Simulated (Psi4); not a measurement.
# CH2O2 (formic acid): HF/cc-pVDZ-DK (sfX2C, sweep point 1)

Aim: the vertical ionisation energy of CH2O2 (formic acid) at HF/cc-pVDZ-DK (sfX2C, sweep point 1), from 2 runs. The job is set up through a Python script.

Program for the calculation: Psi4 1.11.

## 1. The structure to begin with

CH2O2 has 5 atoms, charge 0, and is taken as a singlet. As SMILES, `O=CO`. Geometry: relaxed at PBE0-D4/def2-TZVP. This is one conformer, not always the lowest.

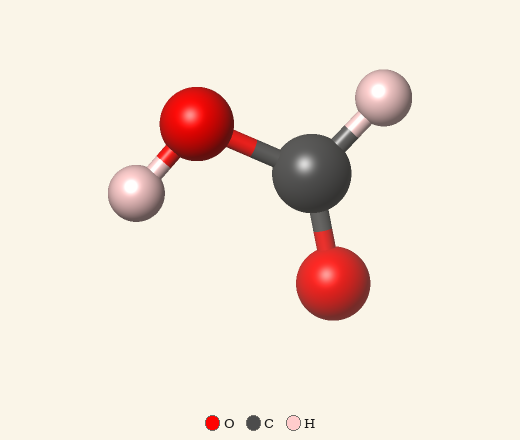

Viewed from a chosen angle; oxygen red, carbon dark grey, hydrogen pink.

## 2. A single-point energy at HF/cc-pVDZ-DK (sfX2C, sweep point 1)

ch2o2.py

```python
import psi4

psi4.set_memory(1600000000)
psi4.set_num_threads(1)
psi4.set_output_file('run.log', False)

mol = psi4.geometry("""
O     -0.387130    -0.425720     1.205310
C     -0.230880    -0.347230     0.024010
O      0.456980     0.613310    -0.598030
H     -0.631770    -1.055030    -0.715060
H      0.792790     1.214660     0.083770
symmetry c1
""")

options = {'basis': 'cc-pVDZ-DK', 'puream': True, 'scf_type': 'pk', 'relativistic': 'x2c'}
psi4.set_options(options)

energy_value, wavefunction = psi4.energy('hf', return_wfn=True)
print('E =', round(energy_value, 9))
```

On the command line:

```sh
$ python ch2o2.py
```

run.log:

```text
h
    h
    h

    -----------------------------------------------------------------------

Relativistic analytic gradients are not implemented yet, re-routing to finite differences.

   => Loading Basis Set <=

    Name: CC-PVDZ-DK
    Role: ORBITAL
    Keyword: BASIS

         ---------------------------------------------------------
                                   SCF
                              RHF Reference
                        1 Threads,   1525 MiB Core
         ---------------------------------------------------------

  ==> Geometry <==

    Molecular point group: c1
    Full point group: C1

    Geometry (in Angstrom), charge = 0, multiplicity = 1:

       Center              X                  Y                   Z               Mass
    ------------   -----------------  -----------------  -----------------  -----------------
         O           -0.354720051235    -0.403866193196     1.001741163693    15.994914619570
         C           -0.198470051235    -0.325376193196    -0.179558836307    12.000000000000
         O            0.489389948765     0.635163806804    -0.801598836307    15.994914619570
         H           -0.599360051235    -1.033176193196    -0.918628836307     1.007825032230
         H            0.825199948765     1.236513806804    -0.119798836307     1.007825032230

  Running in c1 symmetry.

  Rotational constants: A =      2.61424  B =      0.40675  C =      0.35198 [cm^-1]
  Rotational constants: A =  78373.06366  B =  12193.91095  C =  10552.12635 [MHz]
  Nuclear repulsion =   70.552438770078652

  Charge       = 0
  Multiplicity = 1
  Electrons    = 24
  Nalpha       = 12
  Nbeta        = 12

  ==> Algorithm <==

  SCF Algorithm Type is PK.
  DIIS enabled.
  MOM disabled.
  Fractional occupation disabled.
  Guess Type is SAD.
  Energy threshold   = 1.00e-06
  Density threshold  = 1.00e-06
  Integral threshold = 1.00e-12

  ==> Primary Basis <==

  Basis Set: CC-PVDZ-DK
    Blend: CC-PVDZ-DK
    Number of shells: 24
    Number of basis functions: 52
    Number of Cartesian functions: 55
    Spherical Harmonics?: true
    Max angular momentum: 2

   => Loading Basis Set <=

    Name: (CC-PVDZ-DK AUX)
    Role: DECON
    Keyword: BASIS_RELATIVISTIC

  ==> Integral Setup <==

  Using in-core PK algorithm.
   Calculation information:
      Number of atoms:                   5
      Number of AO shells:              24
      Number of primitives:             76
      Number of atomic orbitals:        55
      Number of basis functions:        52

      Integral cutoff                 1.00e-12
      Number of threads:                 1

  Performing in-core PK
  Using 1900262 doubles for integral storage.
  We computed 45142 shell quartets total.
  Whereas there are 45150 unique shell quartets.

  ==> DiskJK: Disk-Based J/K Matrices <==

    J tasked:                  Yes
    K tasked:                  Yes
    wK tasked:                  No
    Memory [MiB]:             1144
    Schwarz Cutoff:          1E-12

 OEINTS: Using relativistic (X2C) overlap, kinetic, and potential integrals.
         ------------------------------------------------------------
         Spin-Free X2C Integrals at the One-Electron Level (SFX2C-1e)
         ------------------------------------------------------------

  ==> X2C Options <==

    Computational Basis: CC-PVDZ-DK
    X2C Basis: (CC-PVDZ-DK AUX)
    The X2C Hamiltonian will be computed in the X2C Basis

    Comparing only 52 out of 92 elements of H_Dirac

    The 1-norm of |H_X2C - H_Dirac| is: 21.280657029281

    WARNING: The X2C and Dirac Hamiltonians have substatially different eigenvalues!
             This is probably caused by the recontraction of the basis set.

  Minimum eigenvalue in the overlap matrix is 1.3301539744E-02.
  Reciprocal condition number of the overlap matrix is 3.2155913580E-03.
    Using symmetric orthogonalization.

  ==> Pre-Iterations <==

  SCF Guess: Superposition of Atomic Densities via on-the-fly atomic UHF (no occupation information).

   -------------------------
    Irrep   Nso     Nmo
   -------------------------
     A         52      52
   -------------------------
    Total      52      52
   -------------------------

  ==> Iterations <==

                        Total Energy        Delta E     RMS |[F,P]|

   @RHF iter SAD:  -188.15771645645759   -1.88158e+02   0.00000e+00
   @RHF iter   1:  -188.80175280600596   -6.44036e-01   9.34576e-03 DIIS/ADIIS
   @RHF iter   2:  -188.86172981895984   -5.99770e-02   6.30615e-03 DIIS/ADIIS
   @RHF iter   3:  -188.89884417845997   -3.71144e-02   8.24536e-04 DIIS/ADIIS
   @RHF iter   4:  -188.89992678620308   -1.08261e-03   3.80184e-04 DIIS/ADIIS
   @RHF iter   5:  -188.90015000676141   -2.23221e-04   9.78862e-05 DIIS
   @RHF iter   6:  -188.90018914542406   -3.91387e-05   4.31853e-05 DIIS
   @RHF iter   7:  -188.90019744604453   -8.30062e-06   1.25257e-05 DIIS
   @RHF iter   8:  -188.90019797491811   -5.28874e-07   3.55717e-06 DIIS
   @RHF iter   9:  -188.90019801419140   -3.92733e-08   9.62048e-07 DIIS
  Energy and wave function converged.

  ==> Post-Iterations <==

    Orbital Energies [Eh]
    ---------------------

    Doubly Occupied:

       1A    -20.637824     2A    -20.576948     3A    -11.400414
       4A     -1.478376     5A     -1.377223     6A     -0.890893
       7A     -0.720203     8A     -0.706930     9A     -0.632790
      10A     -0.596325    11A     -0.487684    12A     -0.464100

    Virtual:

      13A      0.179770    14A      0.185228    15A      0.217129
      16A      0.403826    17A      0.449056    18A      0.651630
      19A      0.691736    20A      0.757925    21A      0.810393
      22A      0.891644    23A      0.954308    24A      1.094502
      25A      1.187152    26A      1.195994    27A      1.239906
      28A      1.263377    29A      1.353854    30A      1.355049
      31A      1.414467    32A      1.605515    33A      1.642431
      34A      1.768557    35A      1.845749    36A      1.975415
      37A      1.976908    38A      2.043089    39A      2.169756
      40A      2.375362    41A      2.617601    42A      2.670369
      43A      2.965017    44A      3.064096    45A      3.202027
      46A      3.262263    47A      3.450187    48A      3.526945
      49A      3.556901    50A      3.853698    51A      3.908721
      52A      4.060633

    Final Occupation by Irrep:
              A
    DOCC [    12 ]
    NA   [    12 ]
    NB   [    12 ]

  @RHF Final Energy:  -188.90019801419140

   => Energetics <=

    Nuclear Repulsion Energy =             70.5524387700786519
    One-Electron Energy =                -398.9658751172794382
    Two-Electron Energy =                 139.5132383330093830
    Total Energy =                       -188.9001980141914032

Computation Completed

Properties will be evaluated at   0.000000,   0.000000,   0.000000 [a0]

Properties computed using the SCF density matrix

 Multipole Moments:

 ------------------------------------------------------------------------------------
     Multipole            Electronic (a.u.)      Nuclear  (a.u.)        Total (a.u.)
 ------------------------------------------------------------------------------------

 L = 1.  Multiply by 2.5417464519 to convert [e a0] to [Debye]
 Dipole X            :         -0.0086667            0.2123651            0.2036984
 Dipole Y            :          0.0431470            0.1917342            0.2348812
 Dipole Z            :          0.4191164           -0.9725326           -0.5534162
 Magnitude           :                                                    0.6347690

 ------------------------------------------------------------------------------------

	total time  =          1 seconds =       0.02 minutes
```

On the terminal:

```text
E = -188.900198014
```

Run time: 2.6 s. Hardware: 1 thread of Intel Xeon at 2.70GHz, shared host; peak memory 0.22 GiB.

## 3. The doublet cation at the same level

job.py

```python
import psi4

psi4.set_memory(1600000000)
psi4.set_num_threads(1)
psi4.set_output_file('run.log', False)

mol = psi4.geometry("""
1 2
O     -0.387130    -0.425720     1.205310
C     -0.230880    -0.347230     0.024010
O      0.456980     0.613310    -0.598030
H     -0.631770    -1.055030    -0.715060
H      0.792790     1.214660     0.083770
symmetry c1
""")

psi4.set_options({
    'basis': 'cc-pVDZ-DK',
    'reference': 'uhf',
    'puream': True,
    'scf_type': 'pk',
    'maxiter': 100,
    'relativistic': 'x2c',
})

E, wfn = psi4.energy("scf", return_wfn=True)
print('E =', round(E, 9))
```

On the command line:

```sh
$ python job.py
```

run.log:

```text
[...]
  Running in c1 symmetry.
[...]
  Nuclear repulsion =   70.552438770078652
[...]
  Multiplicity = 2
[...]
  Nalpha       = 12
  Nbeta        = 11
[...]
    Number of basis functions: 52
[...]
    WARNING: The X2C and Dirac Hamiltonians have substatially different eigenvalues!
             This is probably caused by the recontraction of the basis set.
[...]
   @UHF iter   1:  -188.38962094879403   -2.31904e-01   8.49509e-03 ADIIS/DIIS
[...]
   @UHF iter  13:  -188.53655348313259   -1.85751e-08   7.06838e-07 DIIS
[...]
   @S^2 Observed:                7.657797542E-01
[...]
    Orbital Energies [Eh]
    ---------------------
    Alpha Occupied:
       1A    -21.060689     2A    -20.956117     3A    -11.743313
       4A     -1.904616     5A     -1.739913     6A     -1.220774
       7A     -1.126338     8A     -1.101849     9A     -1.010406
      10A     -0.918576    11A     -0.912505    12A     -0.849698
    Alpha Virtual:
      13A     -0.150456    14A     -0.041695    15A     -0.019960
      16A      0.103233    17A      0.150905    18A      0.365701
      19A      0.387538    20A      0.456970    21A      0.509203
      22A      0.587372    23A      0.630735    24A      0.748609
      25A      0.875262    26A      0.894450    27A      0.905333
[...]
  @UHF Final Energy:  -188.53655348313259
   => Energetics <=
    Nuclear Repulsion Energy =             70.5524387700786519
    One-Electron Energy =                -390.4598853121213438
    Two-Electron Energy =                 131.3708930589100987
    Total Energy =                       -188.5365534831325931
  UHF NO Occupations:
  HONO-2 :   10  A 1.9975074
  HONO-1 :   11  A 1.9967274
[...]
 Multipole Moments:
 ------------------------------------------------------------------------------------
     Multipole            Electronic (a.u.)      Nuclear  (a.u.)        Total (a.u.)
 ------------------------------------------------------------------------------------
 L = 1.  Multiply by 2.5417464519 to convert [e a0] to [Debye]
 Dipole X            :         -0.3459536            0.2123651           -0.1335885
 Dipole Y            :         -0.3989821            0.1917342           -0.2072479
 Dipole Z            :          0.9390051           -0.9725326           -0.0335275
 Magnitude           :                                                    0.2488407
[...]
```

Standard output:

```text
E = -188.536553483
```

Run time: 2.8 s. Hardware: 1 thread of Intel Xeon at 2.70GHz, shared host; peak memory 0.22 GiB.

## 4. Results

At HF/cc-pVDZ-DK (sfX2C, sweep point 1):

```
                                          quantity          value
                       singlet CH2O2: total energy  -188.90020 Eh
                      singlet CH2O2: dipole moment         1.61 D
                        singlet CH2O2: HOMO energy      -12.63 eV
                        singlet CH2O2: LUMO energy        4.89 eV
                      singlet CH2O2: HOMO–LUMO gap       17.52 eV
                      doublet cation: total energy  -188.53655 Eh
doublet cation: HOMO energy (highest over α and β)      -22.60 eV
 doublet cation: LUMO energy (lowest over α and β)       -7.55 eV
                              doublet cation: ⟨S²⟩          0.766
vertical ionisation energy (to the doublet cation)       9.895 eV
```

**Reading.** The vertical ionisation energy comes to 9.90 eV (955 kJ/mol). The negative HOMO energy of the first species, 12.63 eV, lies 2.73 eV above that difference.
